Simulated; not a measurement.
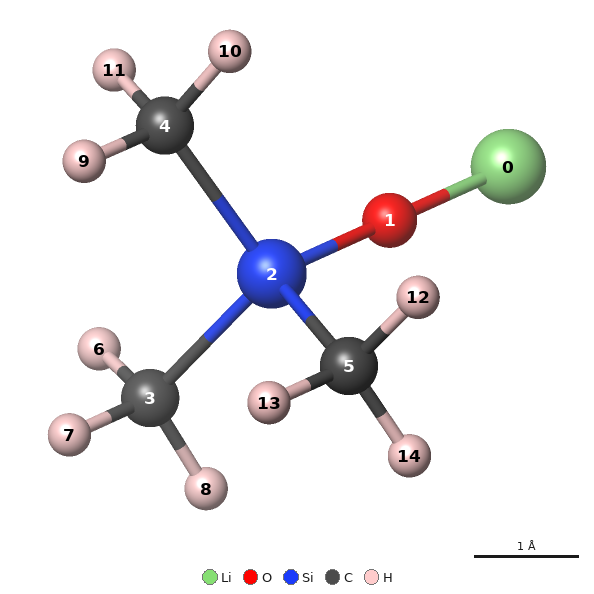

Starting geometry of the run. Atoms are numbered from 0, in the order of the input.

Input:

```yaml
crystal:
  periodic: [false, false, false]
  atoms:
    - {symbol: Li, position_ang: [2.143364, -0.702222, 2.718551]}
    - {symbol: O, position_ang: [1.161960, -0.382818, 1.475582]}
    - {symbol: Si, position_ang: [0.187489, -0.065039, 0.241276]}
    - {symbol: C, position_ang: [-1.363483, -1.131902, 0.299458]}
    - {symbol: C, position_ang: [1.038822, -0.391742, -1.406626]}
    - {symbol: C, position_ang: [-0.362786, 1.736135, 0.247843]}
    - {symbol: H, position_ang: [-1.107062, -2.194898, 0.261971]}
    - {symbol: H, position_ang: [-2.032733, -0.920349, -0.540039]}
    - {symbol: H, position_ang: [-1.922308, -0.957271, 1.223761]}
    - {symbol: H, position_ang: [0.379374, -0.177186, -2.253090]}
    - {symbol: H, position_ang: [1.932420, 0.230429, -1.513898]}
    - {symbol: H, position_ang: [1.350868, -1.437600, -1.483598]}
    - {symbol: H, position_ang: [0.498678, 2.407185, 0.179339]}
    - {symbol: H, position_ang: [-1.027608, 1.959946, -0.591994]}
    - {symbol: H, position_ang: [-0.898793, 1.976632, 1.170867]}
basis:
  gaussian: {orbitals: def2-SVP}
hamiltonian: {xc: {name: r2SCAN}, dispersion: rvv10}
md: {timestep: 0.5 fs, n_steps: 30, ensemble: nvt_langevin, temperature: 500, initial_velocities: maxwell_boltzmann, friction: 0.01, seed: 729}
```

It was started with:

```sh
dft run in.yaml --threads 2 --pin off --events-out ev --progress --plain --max-ram 32768MiB --backend cpu
```

What the program printed (its end):

```
mean field -13377.56184299 eV, -491.6163300926 hartree, gradient 9.8e-6 eV, S^2 0.000000; 1 other end points of the search recorded, 0 dependent functions left out
the calculation of the forces begins
reference -13377.56186325 eV, -491.6163308373 hartree; 26, 26 occupied and 102, 102 virtual orbitals, 1471 factors
md step    30: t =    15.00 fs  T =   336.3 K  F+E_penalty+E_count = -13377.56184299 eV  E_kin = 0.651973 eV  (30 SCF iters)
Total energy: -13377.56186325 eV, -491.6163308373 hartree
Atom 0 at     2.142190    -0.727444     2.866549 Å, force    -0.625069     0.203886    -0.937759 eV/Å
Atom 1 at     1.193068    -0.417914     1.480513 Å, force    -0.100711     0.055794     0.253700 eV/Å
Atom 2 at     0.184321    -0.019048     0.220000 Å, force     1.111182    -0.446143     1.443817 eV/Å
Atom 3 at    -1.288988    -1.156905     0.201274 Å, force     0.496179    -0.194694     1.073330 eV/Å
Atom 4 at     1.088637    -0.400047    -1.357343 Å, force     0.837726     1.896602    -1.705555 eV/Å
Atom 5 at    -0.440914     1.746861     0.358101 Å, force     0.010126    -1.497400    -0.657310 eV/Å
Atom 6 at    -0.907100    -2.174109     0.339283 Å, force     0.096552    -0.375884    -0.482277 eV/Å
Atom 7 at    -1.970091    -1.079959    -0.627047 Å, force    -0.538330    -0.050882    -0.699120 eV/Å
Atom 8 at    -1.821206    -1.014215     1.138023 Å, force    -0.639614     0.320508     0.414910 eV/Å
Atom 9 at     0.561753    -0.046386    -2.317885 Å, force     0.443949    -0.680649     1.090143 eV/Å
Atom 10 at     2.092535     0.150630    -1.393431 Å, force    -0.926208    -0.667410     0.134032 eV/Å
Atom 11 at     1.297939    -1.472293    -1.402594 Å, force     0.003339    -0.264975    -0.157862 eV/Å
Atom 12 at     0.308812     2.481313     0.199916 Å, force     1.107255     1.096135     0.407781 eV/Å
Atom 13 at    -1.054172     1.842493    -0.515639 Å, force    -1.055788     0.230067    -0.867233 eV/Å
Atom 14 at    -1.063173     1.870454     1.229538 Å, force    -0.220589     0.375045     0.689406 eV/Å
Dipole moment:     0.760379    -0.225833     1.102782 e Å
```

Self-consistency was reached.

Time and hardware: the run behind this (15 atoms in its input) took 3.7 min on 2 threads of AMD EPYC 7R13. The host was shared, and the program was a development build.
